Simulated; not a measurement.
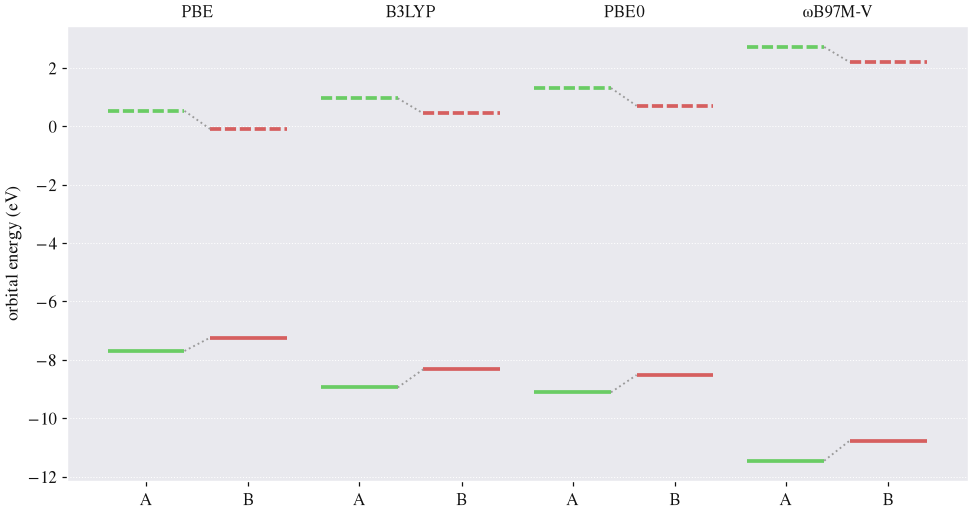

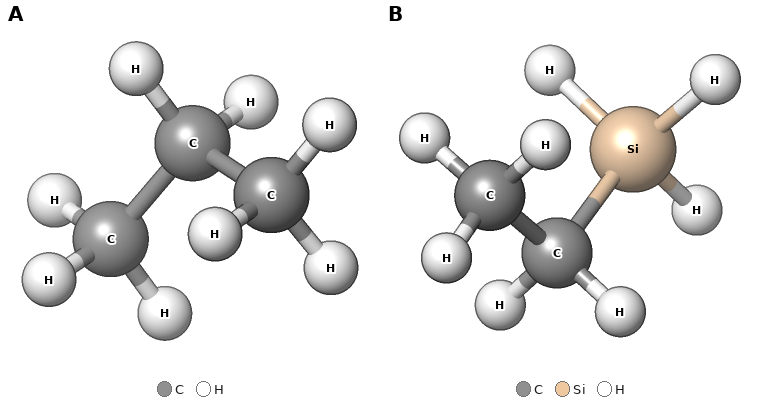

One change: A, C₃H₈ (SMILES CCC), becomes B, C₂H₈Si (SMILES CC[SiH3]). CH₃ on C is replaced by SiH₃. HOMO (solid) and LUMO (dashed) computed in def2-TZVPP at PBE0-D4/def2-TZVP geometries, both minima by their frequencies, gas phase. Empty levels above zero depend strongly on the basis.

> What does the change do to HOMO and LUMO?

PBE: the HOMO rises by 0.46 eV, the LUMO falls by 0.62 eV, and the separation goes from 8.22 to 7.15 eV. B3LYP: the HOMO rises by 0.62 eV, the LUMO falls by 0.52 eV, and the separation goes from 9.91 to 8.76 eV. PBE0: the HOMO rises by 0.59 eV, the LUMO falls by 0.61 eV, and the separation goes from 10.42 to 9.22 eV. ωB97M-V: the HOMO rises by 0.69 eV, the LUMO falls by 0.52 eV, and the separation goes from 14.17 to 12.96 eV.

> Do the functionals agree on the effect?

They agree on the direction for both levels; the HOMO shift lies between 0.46 and 0.69 eV and the LUMO shift between −0.62 and −0.52 eV, while the separations themselves differ by up to 6.0 eV between functionals.
